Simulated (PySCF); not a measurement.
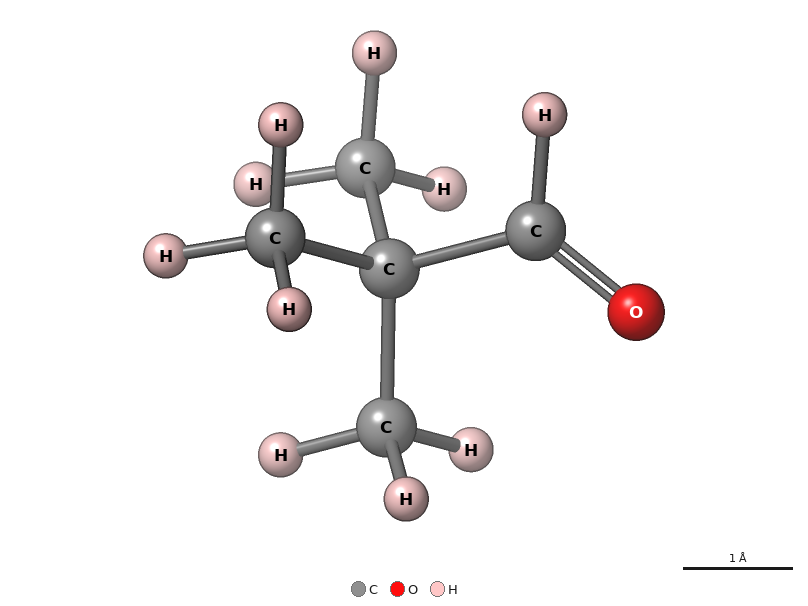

Atoms fade into the background with distance from the viewer. Computed geometry: PBE0-D3(BJ)/def2-SVP optimisation. No frequency run is at hand to confirm it as a minimum. Masses are those of the most abundant isotopes; constants are for the rigid equilibrium geometry.

**Classify the rotor and give the rotational constants (GHz).**

An asymmetric top (Cs): A = 4.46, B = 2.79, C = 2.75 GHz. Ray's parameter κ is −0.96, close to the prolate limit.

Timing: the PBE0-D3(BJ)/def2-SVP geometry optimisation behind this (16 atoms in its input) needed 80 s (wall time) on one thread of Arm Neoverse V1, with a peak memory of 0.59 GiB. The host was shared, so the time is rough.
